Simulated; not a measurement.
Input of the run:

```
crystal:
  lattice:
    - [3.5020015762, 0.0, 0.0]
    - [0.0, 3.5020015762, 0.0]
    - [0.0, 0.0, 3.5020015762]
  atoms:
    - { symbol: Gd, position: [0.0, 0.0, 0.0], spin: 7.82, spin_axis: [0.0, 0.0, 1.0] }
    - { symbol: Cu, position: [0.5, 0.5, 0.5] }
basis:
  ecutwfc: 420
  ecutrho_ratio: 4
kpoints:
  mp_grid: { grid: [8, 8, 8] }
hamiltonian:
  xc: pbe
  hubbard: { sites: [{ species: Gd, l: f, u_eff: 6.0 }] }
scf:
  occupations: { method: gaussian, width: 0.05 }
  lower_state_search: "off"
  convergence: { dr2_threshold: 1.0e-09 }
output:
  forces: true
  stress: true
  eigenvalues: true
  populations: true
  hubbard: { sites: [{ species: Gd, l: f }] }
magnetization:
  noncollinear: true
  spin_orbit: true
checkpoint:
  read: start.run
  write: ck
  compress: false
  write_wavefunctions: false
  write_every: 100000
```

Launched with:
```bash
dft run input.yaml --threads 4 --pin off --max-ram 9216MiB --backend cpu --events-out ev --progress --plain --runs-dir out
```

How will the Gd f shell be filled?

Counting eigenvalues over 0.6 as filled, Gd has 7 filled f states (f⁷); the eigenvalues sum to 7.0.

The run is magnetic, with a net spin moment of 7.2 μB a cell, so time reversal doesn't pair the spinor levels. Open shells can settle in several states, and this one need not be the lowest.

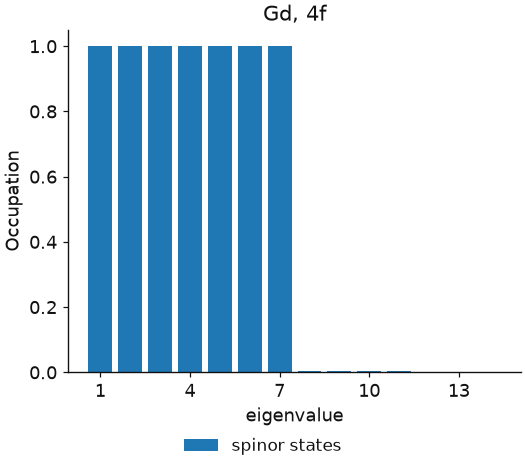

Eigenvalues of the local occupation matrix of the f shell (Löwdin-orthogonalised atomic projectors).

Cost: the PBE+U single point with spin-orbit coupling behind this (2 atoms in its input) needed 18 s of wall time on 4 threads of Intel Xeon 6975P-C (Granite Rapids), with a peak memory of 1 GiB. The host was shared, and the program was a development build.
